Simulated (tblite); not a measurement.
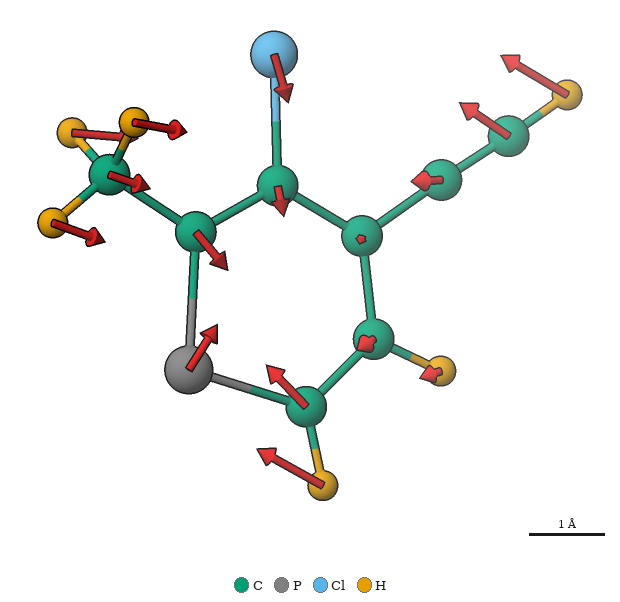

A relaxation of C8H6ClP. The starting structure is drawn; red arrows show the displacements, 10 times their true length. The two geometries are superimposed by the best rigid fit.

The picture is a ball-and-stick view, seen at a tilt.

All numbers below come from GFN2-xTB geometry optimisation, gas phase in tblite. 

> Describe the change and its energy.

The largest move after the best rigid fit is that of an H atom, 0.11 Å. Largest moves by element: H 0.11 Å, C 0.09 Å, P 0.08 Å, Cl 0.07 Å. Among the contacts that change: C–P 1.865 → 1.750 Å, C–P 1.827 → 1.733 Å, C–C 1.449 → 1.414 Å, C–C 1.409 → 1.381 Å. Among the angles between lasting bonds that change: C–C–H 116.0° → 119.3°, C–C–C 122.7° → 120.2°, C–C–C 116.1° → 118.6°. After 33 geometry steps the energy has fallen by 0.414 eV.

The GFN2-xTB geometry optimisation behind this (16 atoms in its input) took 0.31 s on one thread of Arm Neoverse V1, with a peak memory of 0.18 GiB. The host was shared with other jobs.
